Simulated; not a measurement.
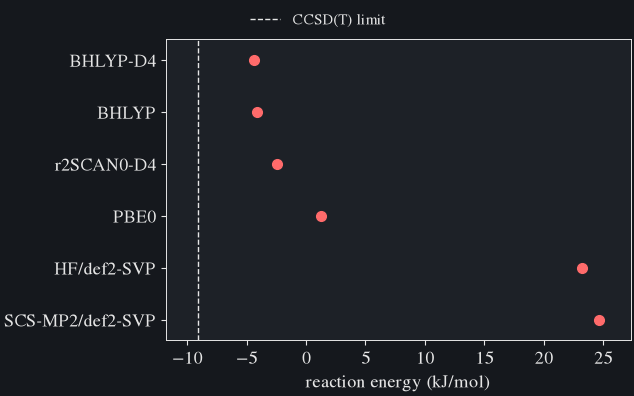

Electronic reaction energy of BSiH₂OF (FB1O[SiH2]1) → BSiH₂OF (F[SiH]1BO1) (SMILES in brackets) at several levels (functionals in def2-TZVPP unless a basis is named), isolated molecules at PBE0-D4 triple-zeta geometries, minima by their frequencies, no zero-point or thermal terms. The line is frozen-core CCSD(T) at the basis limit (MP2 extrapolated from triple and quadruple zeta, plus CCSD(T) less MP2 in a smaller set). No dispersion term is added to BHLYP and PBE0. The distance of HF/def2-SVP and SCS-MP2/def2-SVP to the limit includes basis error. The limit lies 4.6 kJ/mol from CCSD(T)/def2-TZVPP, so the line itself is uncertain by a part of that.

Question: What range do the values span, the line included?

Answer: From −9.1 kJ/mol (CCSD(T) limit) to 24.6 kJ/mol (SCS-MP2/def2-SVP).

Question: Give the values.

Answer:
| level | kJ/mol | less CCSD(T) limit |
| --- | --- | --- |
| BHLYP-D4 | −4.4 | 4.8 |
| BHLYP | −4.1 | 5.0 |
| r2SCAN0-D4 | −2.5 | 6.7 |
| PBE0 | 1.3 | 10.4 |
| HF/def2-SVP | 23.2 | 32.4 |
| SCS-MP2/def2-SVP | 24.6 | 33.7 |
| CCSD(T) limit | −9.1 | 0.0 |
